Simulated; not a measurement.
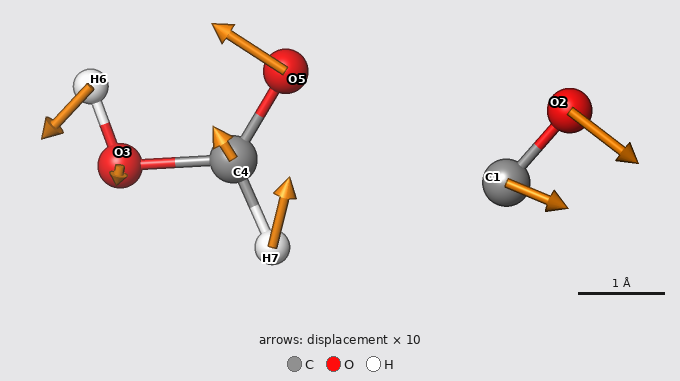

This is a relaxation of C2H2O3. The starting structure is drawn; orange arrows show the displacements, magnified 10 times. The two geometries are superimposed by the best rigid fit.

Style: ball-and-stick. Shown at a tilt.

Theory: RKS PBE0-D4/def2-TZVP.

Input file:
```yaml
crystal:
  periodic: [false, false, false]
  atoms:
    - {symbol: C, position_ang: [0.118848, -0.605277, -2.433507]}
    - {symbol: O, position_ang: [-0.417466, -0.005404, -3.243929]}
    - {symbol: O, position_ang: [0.251906, 0.041491, 2.096987]}
    - {symbol: C, position_ang: [0.128787, -0.046088, 0.759483]}
    - {symbol: O, position_ang: [-0.516972, 0.712169, 0.068307]}
    - {symbol: H, position_ang: [-0.276405, 0.825149, 2.372908]}
    - {symbol: H, position_ang: [0.711302, -0.922040, 0.379751]}
basis:
  gaussian: {orbitals: def2-TZVP}
hamiltonian: {xc: pbe0, dispersion: d4}
relax: {f_tol: 0.005, max_steps: 200}
```

Launched with:
```bash
dft run in.yaml --threads 4 --pin off --events-out ev --progress --plain --max-ram 9574MiB
```

What happened in the run?

Answer. The energy falls by 0.055 eV in 12 accepted moves (17 points after the start). Largest force component: 1.6 eV/Å at the start, 0.00023 eV/Å at the end. The line search rejected the trial steps at points 2, 4, 7, 10, 13 of the run, counted from 0. The atom that moves furthest after the best rigid fit is O5 (0.10 Å). By element the largest moves are O 0.10 Å, H 0.09 Å, C 0.08 Å. Near-neighbour distances that change, for instance: C4–H7 1.118 → 1.098 Å, C1–O2 1.142 → 1.123 Å, C4–O5 1.212 → 1.196 Å, O3–H6 0.985 → 0.969 Å. Cost: 26 s on 4 threads of Arm Neoverse V1 (shared host).

Limits of the set-up: the start holds two separate molecules, 2.9 Å apart at their closest, whose relative position is a soft coordinate.
